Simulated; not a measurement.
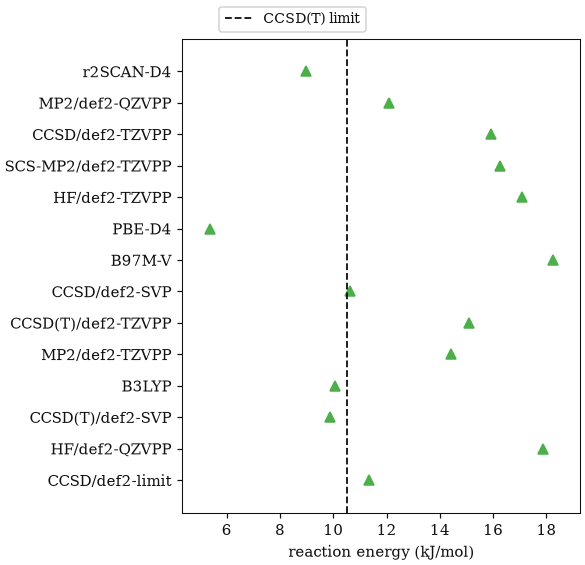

Electronic reaction energy of SnHCl₃ ([Cl][SnH]([Cl])[Cl]) + C₂H₄OSe ([SeH]C1CO1) → SnH₂SeCl₂ ([Cl][SnH]([Cl])[SeH]) + C₂H₃ClO (ClC1CO1) (SMILES in brackets) at several levels (functionals in def2-TZVPP unless a basis is named), isolated molecules at PBE0-D4 triple-zeta geometries, minima by their frequencies, no zero-point or thermal terms. The line is frozen-core CCSD(T) at the basis limit (MP2 extrapolated from triple and quadruple zeta, plus CCSD(T) less MP2 in a smaller set). No dispersion term is added to B3LYP. The distance of MP2/def2-QZVPP, CCSD/def2-TZVPP, SCS-MP2/def2-TZVPP, CCSD/def2-SVP, CCSD(T)/def2-TZVPP, MP2/def2-TZVPP and CCSD(T)/def2-SVP to the limit includes basis error. Core potentials past Kr. The limit lies 4.6 kJ/mol from CCSD(T)/def2-TZVPP, so the line itself is uncertain by a part of that.

Question: What range do the values span, the line included?

Answer: From 5.4 kJ/mol (PBE-D4) to 18.2 kJ/mol (B97M-V).

Question: Give the values.

Answer:
```tsv
level	kJ/mol	less CCSD(T) limit
r2SCAN-D4	9.0	−1.5
MP2/def2-QZVPP	12.1	1.6
CCSD/def2-TZVPP	15.9	5.4
SCS-MP2/def2-TZVPP	16.3	5.8
HF/def2-TZVPP	17.1	6.6
PBE-D4	5.4	−5.1
B97M-V	18.2	7.7
CCSD/def2-SVP	10.6	0.1
CCSD(T)/def2-TZVPP	15.1	4.6
MP2/def2-TZVPP	14.4	3.9
B3LYP	10.0	−0.5
CCSD(T)/def2-SVP	9.9	−0.6
HF/def2-QZVPP	17.9	7.4
CCSD/def2-limit	11.3	0.9
CCSD(T) limit	10.5	0.0
```

Known limits of this run: no scalar relativity up to krypton; outer-core shells are correlated without core-valence functions, which makes the correlated values less sure; spin-orbit coupling is left out, and with Sn it can shift these values.
